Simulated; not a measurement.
```yaml
atoms:
  - { symbol: C, position_ang: [-0.8138, -2.3484, 1.4738] }
  - { symbol: B, position_ang: [0.6764, -2.0863, 1.1866] }
  - { symbol: Si, position_ang: [-1.5959, -0.6631, 0.9495] }
  - { symbol: Si, position_ang: [-3.9201, -0.7907, 1.2940] }
  - { symbol: H, position_ang: [1.1401, -2.2993, 0.0798] }
  - { symbol: H, position_ang: [1.3891, -1.5759, 2.0333] }
  - { symbol: H, position_ang: [-1.0962, -2.4720, 2.5392] }
  - { symbol: H, position_ang: [-1.3138, -3.1035, 0.8336] }
  - { symbol: H, position_ang: [-1.3129, -0.3776, -0.5014] }
  - { symbol: H, position_ang: [-1.0225, 0.4632, 1.7676] }
  - { symbol: H, position_ang: [-4.2002, -1.0702, 2.7473] }
  - { symbol: H, position_ang: [-4.6002, 0.4943, 0.9034] }
  - { symbol: H, position_ang: [-4.4911, -1.9159, 0.4717] }
```

Geometry: PBE-D3(BJ)/def2-SVP.

The calculation used isolated molecule in a Gaussian basis; Kohn-Sham density functional theory, functional PBE0.

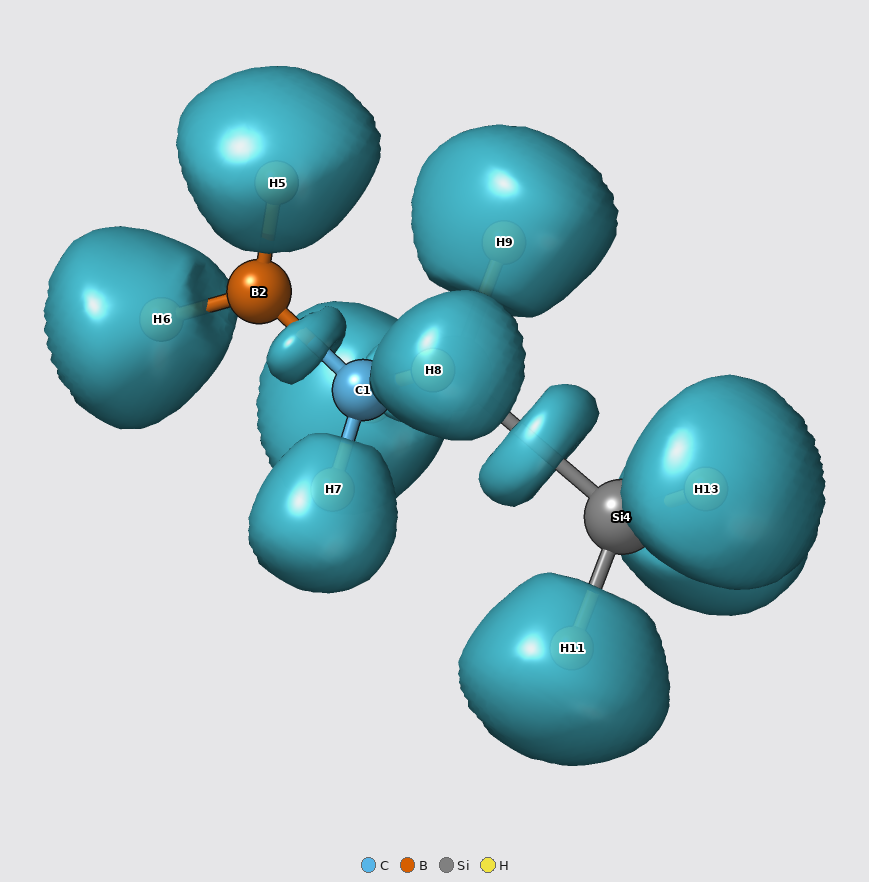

CH9BSi2 (SMILES BC[SiH2][SiH3]). Isosurface of the electron localisation function at 0.85 (cyan), seen at an oblique angle. Core shells and regions of very low density are left out.

> Describe the localisation domains.

At this value the surface marks out one region between bonded B–C atoms (shared pairs), one region between bonded C–Si atoms (shared pairs), one region between bonded Si–Si atoms (shared pairs) and nine regions around hydrogen nuclei.

Values along some short contacts:
C–B (1.54 Å): the ELF peaks at about 1 between the atoms; a shared electron pair. C–Si (1.93 Å): the ELF peaks at about 0.95 between the atoms; a shared electron pair.

The run behind this (13 atoms in its input) needed 27 s of wall time on 2 threads of Intel Xeon at 2.5 GHz (Skylake/Cascade Lake). The command was `dft run input.yaml --threads 2 --pin off --max-ram 4350MiB --events-out events.jsonl --progress --plain --runs-dir runs`. The host was shared, and the program was a development build.
